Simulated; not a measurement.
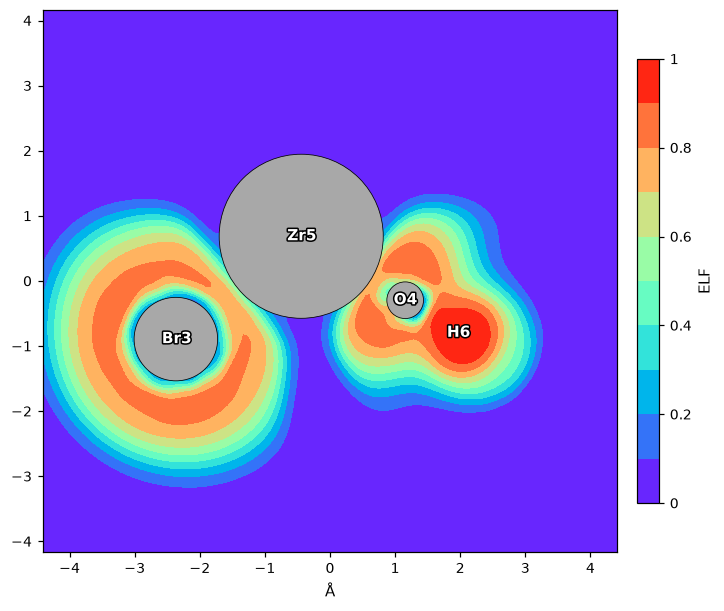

The picture shows: Br₃HOZr (SMILES [OH][Zr]([Br])([Br])[Br]). ELF on the plane of atoms Br3, Zr5 and O4. Grey discs cover the atomic cores.

Geometry: PBE0-D4/def2-SVP; core potentials replace the inner electrons of Zr.

Level of theory: isolated molecule in a Gaussian basis; Kohn-Sham density functional theory, functional PBE0.

| atom | x (Å) | y (Å) | z (Å) |
| --- | --- | --- | --- |
| Br | 1.8733 | -1.5880 | -0.9616 |
| Br | -2.1652 | -1.0408 | -1.0916 |
| Br | 0.3390 | 2.1530 | -1.4870 |
| O | -0.0213 | 0.2001 | 1.4826 |
| Zr | 0.0044 | -0.0501 | -0.3754 |
| H | -0.0301 | 0.3258 | 2.4330 |

Question: Read the bonding off the picture.

Answer: The plane passes through Br, O, Zr and H nuclei. Zr–O (1.88 Å): the ELF peaks at about 0.75 in the valence shell of O, 0.6 Å from its nucleus, and drops to about 0.25 between the two atoms. Zr–Br (2.49 Å): the ELF peaks at about 0.75 in the valence shell of Br, 1.0 Å from its nucleus, and is about 0.45 at the midpoint. O–H (0.96 Å): the ELF climbs to about 1 towards the hydrogen, as it does in any bond to H: an ordinary covalent bond to hydrogen.

Time and hardware: the run behind this (6 atoms in its input) took 31 s of wall time on 2 threads of Arm Neoverse V1. Launch command: `dft run input.yaml --threads 2 --pin off --max-ram 6090MiB --events-out events.jsonl --progress --plain --runs-dir runs`. The host was shared, and the program was a development build.
